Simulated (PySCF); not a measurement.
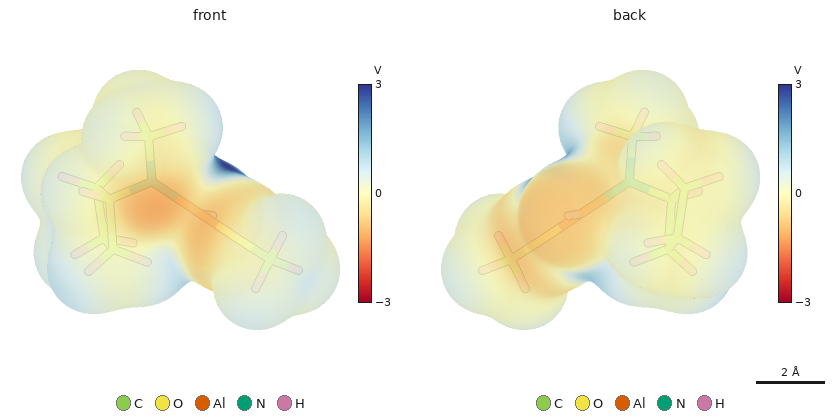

*C6H14AlNO (SMILES C[O][AlH][N](C)C1CCC1). The molecular electrostatic potential painted on the density surface at 0.002 e/bohr³, seen from the front and from behind; red is negative and blue positive.*

Geometry: GFN2-xTB.

Method: PBE0/pcSseg-1, SCF density, gas phase, non-relativistic (PySCF).

The calculation's input:

```
{"job": {"kind": "nmr", "xc": "PBE0", "basis": "pcSseg-1"}, "charge": 0, "multiplicity": 1}
C      3.793924    -0.912080     0.897601
O      2.527302    -0.761449     0.330454
Al     1.044601    -0.607999    -0.372253
N      0.031124     0.887939    -0.461244
C      0.171188     2.083608    -1.273722
C     -1.261531     0.776080     0.166588
C     -2.359214     0.057630    -0.659091
C     -2.295279    -1.131442     0.310203
C     -1.295263    -0.369812     1.183510
H      4.462592    -0.124080     0.542196
H      3.730426    -0.854993     1.987375
H      4.212340    -1.882073     0.617765
H      0.590761    -1.848348    -1.126520
H      1.181106     2.115673    -1.681508
H      0.005659     2.987394    -0.674056
H     -0.541746     2.096658    -2.106343
H     -1.573911     1.751024     0.563520
H     -2.048053    -0.171026    -1.676179
H     -3.318079     0.571719    -0.675282
H     -1.881961    -2.033835    -0.136714
H     -3.233959    -1.376981     0.803536
H     -1.647182    -0.107616     2.179071
H     -0.299598    -0.846069     1.271170
```

Run with:

```sh
OMP_NUM_THREADS=1 python probes_run.py task.json out
```

Question: Describe the electrostatic potential map.

Answer: The most negative region (about −1.2 V) lies over N4, the most positive (about +2.5 V) over Al3. N4 is a likely acceptor of a hydrogen bond.

Question: What dipole moment does the calculation give?

Answer: Its dipole moment is 1.04 D.

The PBE0/pcSseg-1 NMR shielding run behind this (23 atoms in its input) took 2 min on one thread of Arm Neoverse N1, with a peak memory of 1.1 GiB. The host was shared, so the time is rough.
